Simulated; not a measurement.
# C5H8FN: molecular dynamics

Aim: follow the molecule's vibrations and see whether its bonds hold. The start is relaxed first. Runs: 150 steps of 0.5 fs under a Nosé-Hoover thermostat at 300 K; 150 steps of 0.5 fs at constant energy, with velocities drawn for 1000 K. SMILES of the start: C=C(N)C(C)=CF.

Method: RKS PBE-D4/STO-3G.

## Step 1: The starting structure

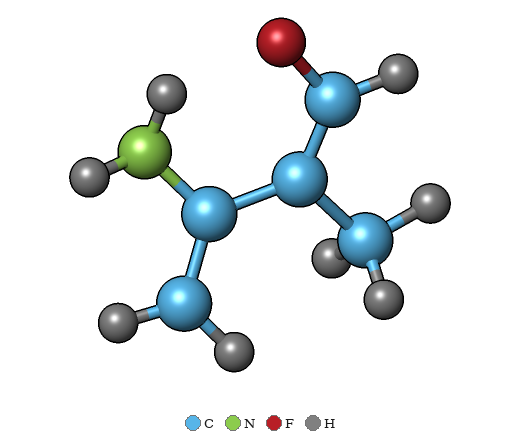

The starting structure, seen from a chosen angle (carbon blue, nitrogen green, fluorine red, hydrogen grey).

As a file:

```xyz
15

C     0.3349   -1.8754    0.3531
C     0.4766   -0.5140    0.4971
N     1.3564   -0.0652    1.4234
C    -0.1957    0.4981   -0.2837
C    -1.5792    0.0691   -0.9206
C     0.1379    1.7720   -0.4430
F     1.3206    2.2361    0.0645
H     0.8699   -2.5338    0.9361
H    -0.4080   -2.2295   -0.3325
H     1.7737    0.8520    1.2344
H     2.1104   -0.7380    1.6687
H    -2.2212   -0.3738   -0.1405
H    -2.1710    0.9592   -1.3382
H    -1.4456   -0.6221   -1.7035
H    -0.3814    2.5146   -0.9859
```

## Step 2: Relaxing the start

The input, input.yaml:

```yaml
crystal:
  periodic: [false, false, false]
  atoms:
    - { symbol: C, position_ang: [0.3349, -1.8754, 0.3531] }
    - { symbol: C, position_ang: [0.4766, -0.514, 0.4971] }
    - { symbol: "N", position_ang: [1.3564, -0.0652, 1.4234] }
    - { symbol: C, position_ang: [-0.1957, 0.4981, -0.2837] }
    - { symbol: C, position_ang: [-1.5792, 0.0691, -0.9206] }
    - { symbol: C, position_ang: [0.1379, 1.772, -0.443] }
    - { symbol: F, position_ang: [1.3206, 2.2361, 0.0645] }
    - { symbol: H, position_ang: [0.8699, -2.5338, 0.9361] }
    - { symbol: H, position_ang: [-0.408, -2.2295, -0.3325] }
    - { symbol: H, position_ang: [1.7737, 0.852, 1.2344] }
    - { symbol: H, position_ang: [2.1104, -0.738, 1.6687] }
    - { symbol: H, position_ang: [-2.2212, -0.3738, -0.1405] }
    - { symbol: H, position_ang: [-2.171, 0.9592, -1.3382] }
    - { symbol: H, position_ang: [-1.4456, -0.6221, -1.7035] }
    - { symbol: H, position_ang: [-0.3814, 2.5146, -0.9859] }
basis:
  gaussian: { orbitals: STO-3G }
hamiltonian:
  xc: pbe
  dispersion: d4
relax:
  f_tol: 0.02
  max_steps: 40
output:
  orbitals: {}
```

Launch:

```sh
$ dft run input.yaml --threads 1 --pin off --max-ram 2048MiB --backend cpu --events-out ev --progress --plain --runs-dir out
```

The program printed:

```text
Warning: RAYON_NUM_THREADS=1 ignored (pool sized by the plan → 1); use --threads N
The last accepted step is kept in <dir> (removed where the run ends without a failure and the disk answers)
Engine: dft, aarch64-unknown-linux-gnu
Functional definition: PBE
  parameter kappa = 0.804
  parameter beta = 0.06672455060314922
  exchange = pbe_x(kappa = kappa, mu = beta*pi^2/3)
  correlation = pbe_c(beta = beta)
666 factors; integrals over basis functions are off by at most 1.8e-5 eV
mean field evaluation 1: about -9383.8263 eV, gradient 2.2e1 eV
mean field evaluation 2: about -9374.7319 eV, gradient 5.0e1 eV
mean field evaluation 4: about -9385.4937 eV, gradient 2.7e0 eV
mean field evaluation 8: about -9385.3185 eV, gradient 3.3e-1 eV
mean field evaluation 16: about -9385.3189 eV, gradient 6.3e-5 eV
mean field -9385.31893875 eV, -344.9041094014 hartree, gradient 6.3e-5 eV, S^2 0.000000; 0 other end points of the search recorded, 0 dependent functions left out
the calculation of the forces begins
reference -9385.31896518 eV, -344.9041103728 hartree; 27, 27 occupied and 16, 16 virtual orbitals, 666 factors
relax step   1: F+E_penalty+E_count = -9385.65227039 eV  Δ(F+E_penalty+E_count) = +0.000e0 eV  max|allowed force component| = 4.390e0 eV/Å  Δτ_max = 0.0000 Å  (25 SCF iters, accepted)
these checks for a lower state are left out or cut short: starts, cluster_reference, orbital_swaps, neighbouring_geometries, increment
666 factors; integrals over basis functions are off by at most 1.9e-5 eV
mean field -9386.10643199 eV, -344.9330492443 hartree, gradient 1.5e-5 eV, S^2 0.000000; 0 other end points of the search recorded, 0 dependent functions left out
the calculation of the forces begins
reference -9386.10645868 eV, -344.9330502251 hartree; 27, 27 occupied and 16, 16 virtual orbitals, 666 factors
relax step   2: F+E_penalty+E_count = -9386.43622184 eV  Δ(F+E_penalty+E_count) = -7.840e-1 eV  max|allowed force component| = 1.295e0 eV/Å  Δτ_max = 0.1132 Å  (29 SCF iters, accepted)
these checks for a lower state are left out or cut short: starts, cluster_reference, orbital_swaps, neighbouring_geometries, increment
666 factors; integrals over basis functions are off by at most 2.3e-5 eV
mean field -9386.20672673 eV, -344.9367350081 hartree, gradient 1.4e-5 eV, S^2 0.000000; 0 other end points of the search recorded, 0 dependent functions left out
the calculation of the forces begins
reference -9386.20675338 eV, -344.9367359873 hartree; 27, 27 occupied and 16, 16 virtual orbitals, 666 factors
relax step   3: F+E_penalty+E_count = -9386.53527851 eV  Δ(F+E_penalty+E_count) = -9.906e-2 eV  max|allowed force component| = 5.412e-1 eV/Å  Δτ_max = 0.1106 Å  (29 SCF iters, accepted)
these checks for a lower state are left out or cut short: starts, cluster_reference, orbital_swaps, neighbouring_geometries, increment
666 factors; integrals over basis functions are off by at most 2.3e-5 eV
mean field evaluation 32: about -9386.4634 eV, gradient 1.3e-1 eV
mean field -9386.23560073 eV, -344.9377961077 hartree, gradient 2.6e-5 eV, S^2 0.000000; 0 other end points of the search recorded, 0 dependent functions left out
the calculation of the forces begins
reference -9386.23562732 eV, -344.9377970851 hartree; 27, 27 occupied and 16, 16 virtual orbitals, 666 factors
relax step   4: F+E_penalty+E_count = -9386.56442523 eV  Δ(F+E_penalty+E_count) = -2.915e-2 eV  max|allowed force component| = 4.729e-1 eV/Å  Δτ_max = 0.0683 Å  (27 SCF iters, accepted)
these checks for a lower state are left out or cut short: starts, cluster_reference, orbital_swaps, neighbouring_geometries, increment
666 factors; integrals over basis functions are off by at most 2.2e-5 eV
mean field -9386.24945470 eV, -344.9383052317 hartree, gradient 2.3e-5 eV, S^2 0.000000; 0 other end points of the search recorded, 0 dependent functions left out
the calculation of the forces begins
reference -9386.24948125 eV, -344.9383062076 hartree; 27, 27 occupied and 16, 16 virtual orbitals, 666 factors
relax step   5: F+E_penalty+E_count = -9386.57866100 eV  Δ(F+E_penalty+E_count) = -1.424e-2 eV  max|allowed force component| = 1.537e-1 eV/Å  Δτ_max = 0.0268 Å  (28 SCF iters, accepted)
these checks for a lower state are left out or cut short: starts, cluster_reference, orbital_swaps, neighbouring_geometries, increment
666 factors; integrals over basis functions are off by at most 2.2e-5 eV
mean field -9386.25179612 eV, -344.9383912774 hartree, gradient 2.2e-5 eV, S^2 0.000000; 0 other end points of the search recorded, 0 dependent functions left out
the calculation of the forces begins
reference -9386.25182264 eV, -344.9383922522 hartree; 27, 27 occupied and 16, 16 virtual orbitals, 666 factors
relax step   6: F+E_penalty+E_count = -9386.58113310 eV  Δ(F+E_penalty+E_count) = -2.472e-3 eV  max|allowed force component| = 1.057e-1 eV/Å  Δτ_max = 0.0174 Å  (29 SCF iters, accepted)
these checks for a lower state are left out or cut short: starts, cluster_reference, orbital_swaps, neighbouring_geometries, increment
666 factors; integrals over basis functions are off by at most 2.2e-5 eV
mean field -9386.25223199 eV, -344.9384072952 hartree, gradient 2.2e-5 eV, S^2 0.000000; 0 other end points of the search recorded, 0 dependent functions left out
the calculation of the forces begins
reference -9386.25225851 eV, -344.9384082701 hartree; 27, 27 occupied and 16, 16 virtual orbitals, 666 factors
relax step   7: F+E_penalty+E_count = -9386.58153940 eV  Δ(F+E_penalty+E_count) = -4.063e-4 eV  max|allowed force component| = 6.235e-2 eV/Å  Δτ_max = 0.0336 Å  (30 SCF iters, accepted)
these checks for a lower state are left out or cut short: starts, cluster_reference, orbital_swaps, neighbouring_geometries, increment
666 factors; integrals over basis functions are off by at most 2.3e-5 eV
mean field evaluation 64: about -9386.2528 eV, gradient 2.2e-5 eV
mean field -9386.25278659 eV, -344.9384276767 hartree, gradient 2.3e-5 eV, S^2 0.000000; 0 other end points of the search recorded, 0 dependent functions left out
the calculation of the forces begins
reference -9386.25281310 eV, -344.9384286506 hartree; 27, 27 occupied and 16, 16 virtual orbitals, 666 factors
relax step   8: F+E_penalty+E_count = -9386.58201317 eV  Δ(F+E_penalty+E_count) = -4.738e-4 eV  max|allowed force component| = 2.456e-2 eV/Å  Δτ_max = 0.0162 Å  (30 SCF iters, accepted)
these checks for a lower state are left out or cut short: starts, cluster_reference, orbital_swaps, neighbouring_geometries, increment
666 factors; integrals over basis functions are off by at most 2.3e-5 eV
mean field -9386.25301217 eV, -344.9384359664 hartree, gradient 1.1e-5 eV, S^2 0.000000; 0 other end points of the search recorded, 0 dependent functions left out
the calculation of the forces begins
reference -9386.25303867 eV, -344.9384369404 hartree; 27, 27 occupied and 16, 16 virtual orbitals, 666 factors
relax step   9: F+E_penalty+E_count = -9386.58222757 eV  Δ(F+E_penalty+E_count) = -2.144e-4 eV  max|allowed force component| = 7.227e-3 eV/Å  Δτ_max = 0.0068 Å  (24 SCF iters, accepted)
666 factors; integrals over basis functions are off by at most 2.3e-5 eV
mean field -9386.25301217 eV, -344.9384359664 hartree, gradient 1.1e-5 eV, S^2 0.000000; 1 other end points of the search recorded, 0 dependent functions left out
the calculation of the forces begins
reference -9386.25303867 eV, -344.9384369404 hartree; 27, 27 occupied and 16, 16 virtual orbitals, 666 factors
Total energy: -9386.58225407 eV, -344.9505353833 hartree
Atom 0 at     0.243669    -1.903963     0.403120 Å, force     0.001031    -0.000423     0.000432 eV/Å
Atom 1 at     0.486079    -0.564784     0.528850 Å, force    -0.006499     0.001468    -0.005949 eV/Å
Atom 2 at     1.451635    -0.006952     1.451504 Å, force    -0.001943    -0.001563     0.006928 eV/Å
Atom 3 at    -0.287536     0.475254    -0.238688 Å, force     0.001280    -0.007227     0.006308 eV/Å
Atom 4 at    -1.583735     0.078382    -0.956469 Å, force    -0.002957    -0.000180    -0.001578 eV/Å
Atom 5 at     0.151659     1.767756    -0.351045 Å, force     0.004174     0.006172    -0.001635 eV/Å
Atom 6 at     1.329941     2.234465     0.230522 Å, force    -0.003146     0.003687    -0.000411 eV/Å
Atom 7 at     0.844008    -2.641443     0.952568 Å, force     0.000840    -0.001504     0.002244 eV/Å
Atom 8 at    -0.547435    -2.286094    -0.251513 Å, force     0.000082     0.002372    -0.000225 eV/Å
Atom 9 at     1.721855     0.959437     1.070790 Å, force     0.003750     0.001364    -0.004479 eV/Å
Atom 10 at     2.299295    -0.632655     1.530287 Å, force     0.001843    -0.002842    -0.001311 eV/Å
Atom 11 at    -2.302185    -0.370641    -0.242235 Å, force     0.000331     0.000518    -0.000326 eV/Å
Atom 12 at    -2.055746     0.961196    -1.425992 Å, force     0.001050    -0.000368     0.000613 eV/Å
Atom 13 at    -1.382372    -0.671657    -1.747785 Å, force     0.000688    -0.001648    -0.001644 eV/Å
Atom 14 at    -0.390832     2.550998    -0.924513 Å, force    -0.000524     0.000173     0.001034 eV/Å
Dipole moment:     0.095361     0.239734    -0.297456 e Å
```

Wall time 30 s (1 thread of Arm Neoverse V2, shared host); peak memory 0.13 GiB.

The steps of the relaxation:

```tsv
step	energy from step 1 (eV)	largest force component (eV/Å)
1	0.0000	4.3900
2	-0.7840	1.2952
3	-0.8830	0.5412
4	-0.9122	0.4729
5	-0.9264	0.1537
6	-0.9289	0.1057
7	-0.9293	0.0624
8	-0.9297	0.0246
9	-0.9300	0.0072
```

Step 1 is the start.

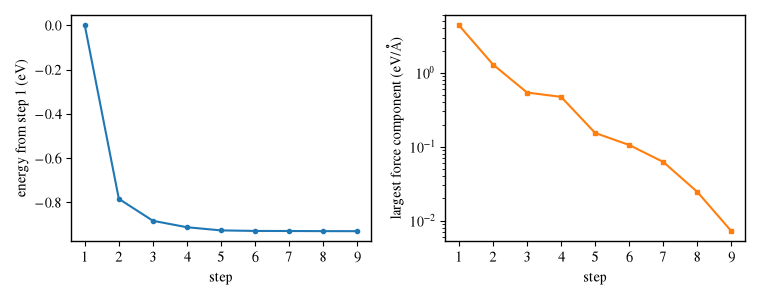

Energy and largest force along the relaxation.

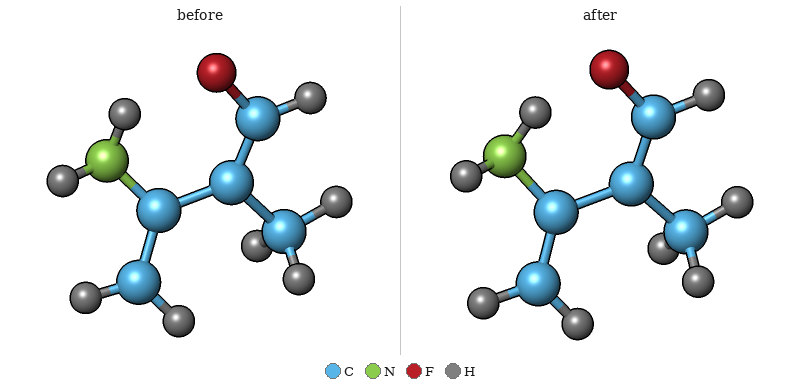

Before and after, at one scale.

After: Bond lengths: C1–C2 1.367 Å, C2–N3 1.447 Å, C2–C4 1.506 Å, C4–C5 1.534 Å, C4–C6 1.370 Å, C6–F7 1.394 Å, C1–H8 1.098 Å, C1–H9 1.096 Å, N3–H10 1.073 Å, N3–H11 1.057 Å, C5–H12 1.108 Å, C5–H13 1.106 Å, C5–H14 1.109 Å, C6–H15 1.112 Å. Angles (14 of 21 angles, heavy atoms first): C1–C2–N3 123.7°, C1–C2–C4 122.6°, N3–C2–C4 113.7°, C2–C4–C5 119.6°, C2–C4–C6 121.9°, C5–C4–C6 118.5°, C4–C6–F7 123.5°, C2–C1–H8 121.0°, C2–C1–H9 121.7°, C2–N3–H10 106.8°, C2–N3–H11 110.8°, C4–C5–H12 110.6°, C4–C5–H13 110.7°, C4–C5–H14 110.8°.

## Step 3: Run 1

150 steps of 0.5 fs under a Nosé-Hoover thermostat at 300 K, from the relaxed start.

The input, input.yaml:

```yaml
crystal:
  periodic: [false, false, false]
  atoms:
    - { symbol: C, position_ang: [0.243669, -1.903963, 0.40312] }
    - { symbol: C, position_ang: [0.486079, -0.564784, 0.52885] }
    - { symbol: "N", position_ang: [1.451635, -0.006952, 1.451504] }
    - { symbol: C, position_ang: [-0.287536, 0.475254, -0.238688] }
    - { symbol: C, position_ang: [-1.583735, 0.078382, -0.956469] }
    - { symbol: C, position_ang: [0.151659, 1.767756, -0.351045] }
    - { symbol: F, position_ang: [1.329941, 2.234465, 0.230522] }
    - { symbol: H, position_ang: [0.844008, -2.641443, 0.952568] }
    - { symbol: H, position_ang: [-0.547435, -2.286094, -0.251513] }
    - { symbol: H, position_ang: [1.721855, 0.959437, 1.07079] }
    - { symbol: H, position_ang: [2.299295, -0.632655, 1.530287] }
    - { symbol: H, position_ang: [-2.302185, -0.370641, -0.242235] }
    - { symbol: H, position_ang: [-2.055746, 0.961196, -1.425992] }
    - { symbol: H, position_ang: [-1.382372, -0.671657, -1.747785] }
    - { symbol: H, position_ang: [-0.390832, 2.550998, -0.924513] }
basis:
  gaussian: { orbitals: STO-3G }
hamiltonian:
  xc: pbe
  dispersion: d4
md:
  timestep: 0.5
  n_steps: 150
  ensemble: nvt_nose_hoover
  temperature: 300.0
  initial_velocities: maxwell_boltzmann
  seed: 316404
  nose_hoover: { tau: 20.0, chain_length: 3 }
```

Launch:

```sh
$ dft run input.yaml --threads 1 --pin off --max-ram 2048MiB --backend cpu --events-out ev --progress --plain --runs-dir out
```

The program printed, shortened:

```text
Warning: RAYON_NUM_THREADS=1 ignored (pool sized by the plan → 1); use --threads N
[...]
Functional definition: PBE
[...]
664 factors; integrals over basis functions are off by at most 1.1e-5 eV
[...]
mean field -9386.25302572 eV, -344.9384364643 hartree, gradient 4.2e-5 eV, S^2 0.000000; 0 other end points of the search recorded, 0 dependent functions left out
[...]
reference -9386.25305200 eV, -344.9384374303 hartree; 27, 27 occupied and 16, 16 virtual orbitals, 664 factors
md step     0: t =     0.00 fs  T =   300.0 K  F+E_penalty+E_count = -9386.58224110 eV  E_kin = 0.504114 eV  conserved = -9386.07812711 eV  (25 SCF iters)
[...]
md step    18: t =     9.00 fs  T =   175.5 K  F+E_penalty+E_count = -9386.35476511 eV  E_kin = 0.294956 eV  conserved = -9386.07649204 eV  (30 SCF iters, 3 dispersion substeps)
[...]
md step    36: t =    18.00 fs  T =   120.3 K  F+E_penalty+E_count = -9386.18983843 eV  E_kin = 0.202112 eV  conserved = -9386.07376555 eV  (26 SCF iters, 3 dispersion substeps)
[...]
md step    54: t =    27.00 fs  T =   189.7 K  F+E_penalty+E_count = -9386.20598781 eV  E_kin = 0.318849 eV  conserved = -9386.07354303 eV  (27 SCF iters, 3 dispersion substeps)
[...]
md step    72: t =    36.00 fs  T =   206.5 K  F+E_penalty+E_count = -9386.17108189 eV  E_kin = 0.346917 eV  conserved = -9386.07471891 eV  (28 SCF iters, 3 dispersion substeps)
md step    73: t =    36.50 fs  T =   189.3 K  F+E_penalty+E_count = -9386.13872428 eV  E_kin = 0.318076 eV  conserved = -9386.07424304 eV  (30 SCF iters, 3 dispersion substeps)
md step    74: t =    37.00 fs  T =   174.1 K  F+E_penalty+E_count = -9386.10994252 eV  E_kin = 0.292473 eV  conserved = -9386.07390518 eV  (31 SCF iters, 3 dispersion substeps)
```

## Step 4: The output, continued: dynamics from the start

Output, continued, shortened:

```text
md step    75: t =    37.50 fs  T =   164.1 K  F+E_penalty+E_count = -9386.09025823 eV  E_kin = 0.275745 eV  conserved = -9386.07366019 eV  (31 SCF iters, 3 dispersion substeps)
[...]
md step    94: t =    47.00 fs  T =   257.0 K  F+E_penalty+E_count = -9386.17016264 eV  E_kin = 0.431826 eV  conserved = -9386.07411164 eV  (31 SCF iters, 3 dispersion substeps)
[...]
md step   113: t =    56.50 fs  T =   329.9 K  F+E_penalty+E_count = -9386.18829297 eV  E_kin = 0.554347 eV  conserved = -9386.07416906 eV  (31 SCF iters, 3 dispersion substeps)
[...]
md step   132: t =    66.00 fs  T =   292.2 K  F+E_penalty+E_count = -9386.05429984 eV  E_kin = 0.490997 eV  conserved = -9386.07391894 eV  (31 SCF iters, 3 dispersion substeps)
[...]
Atom 5 at     0.240017     1.727829    -0.406473 Å, force    -1.433840    -0.857604    -0.458390 eV/Å
Atom 6 at     1.421530     2.137156     0.218351 Å, force    -0.158948     0.277885    -0.485355 eV/Å
Atom 7 at     1.061784    -2.621162     0.750454 Å, force    -0.418097     0.885408    -0.277193 eV/Å
Atom 8 at    -0.192972    -2.173359    -0.542611 Å, force    -0.901450    -0.567723    -0.892482 eV/Å
Atom 9 at     1.636888     1.029172     1.185785 Å, force    -0.375773    -0.799866     0.328427 eV/Å
Atom 10 at     2.135695    -0.575634     1.684512 Å, force    -0.090036     0.079429     0.108752 eV/Å
Atom 11 at    -2.423538    -0.530883    -0.097718 Å, force     1.871175     0.838420    -1.110602 eV/Å
Atom 12 at    -2.266380     1.039066    -0.990151 Å, force     0.191446    -0.893908    -0.429036 eV/Å
Atom 13 at    -1.741149    -0.536626    -1.846968 Å, force     0.340833     0.863636     1.383598 eV/Å
Atom 14 at    -0.240035     2.508393    -1.020738 Å, force     0.048697     0.483278    -0.101977 eV/Å
Dipole moment:     0.072910     0.267552    -0.307232 e Å
```

It took 7.7 min on 1 thread of Arm Neoverse V2, shared host; peak memory 0.1 GiB.

## Step 5: Frames and traces

One step in 6; energies are changes from step 0:

```tsv
time (fs)	T (K)	potential energy change (meV/atom)	conserved energy change (meV/atom)
0.0	300	0.0	0.00
3.0	158	16.2	0.26
6.0	150	17.4	0.14
9.0	176	15.2	0.11
12.0	130	21.9	0.27
15.0	185	17.0	0.07
18.0	120	26.2	0.29
21.0	210	18.5	0.16
24.0	220	19.4	0.16
27.0	190	25.1	0.31
30.0	269	17.7	0.12
33.0	180	29.2	0.32
36.0	206	27.4	0.23
39.0	182	31.4	0.27
42.0	182	32.8	0.30
45.0	243	27.6	0.22
48.0	255	28.5	0.33
51.0	356	19.4	0.18
54.0	319	25.9	0.30
57.0	318	27.9	0.27
60.0	316	29.7	0.29
63.0	286	34.7	0.38
66.0	292	35.2	0.28
69.0	211	45.7	0.41
72.0	267	40.7	0.30
75.0	311	37.5	0.32
```

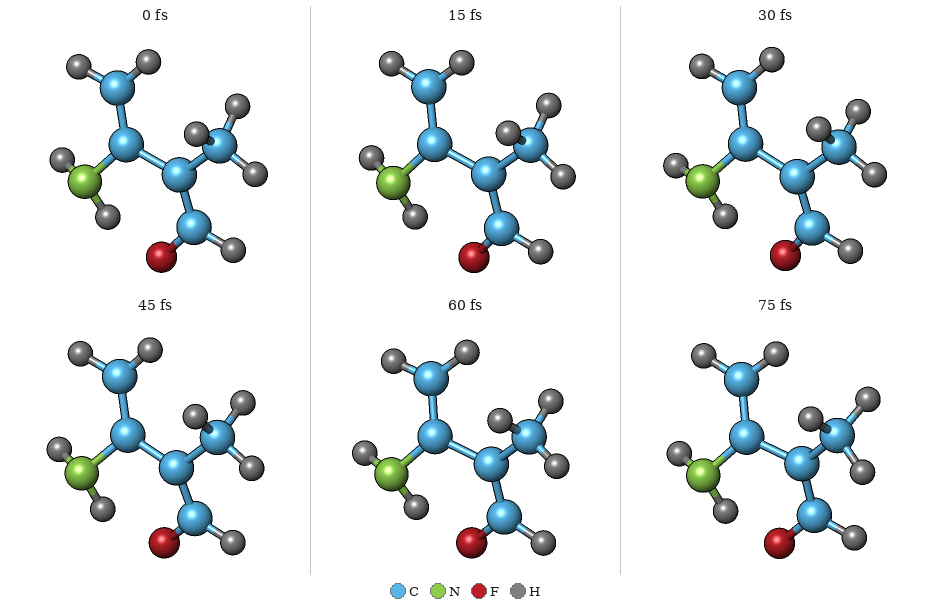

The system at six times, viewed from a chosen angle. Sticks join atoms within a bonding distance in each frame.

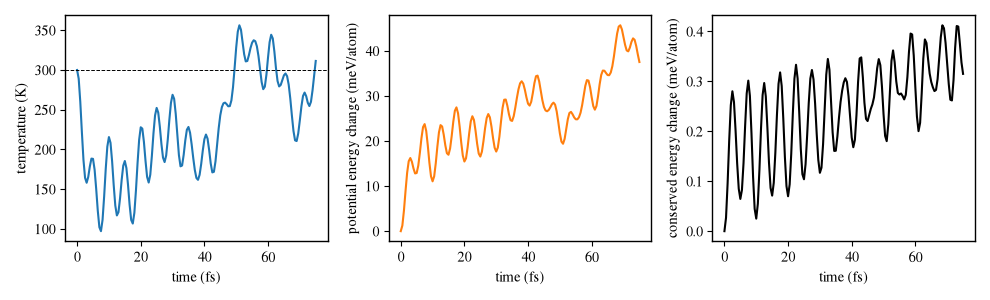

Time series of the run, each on its own scale. The dashed line is the set temperature.

[end of part 1 of 2]
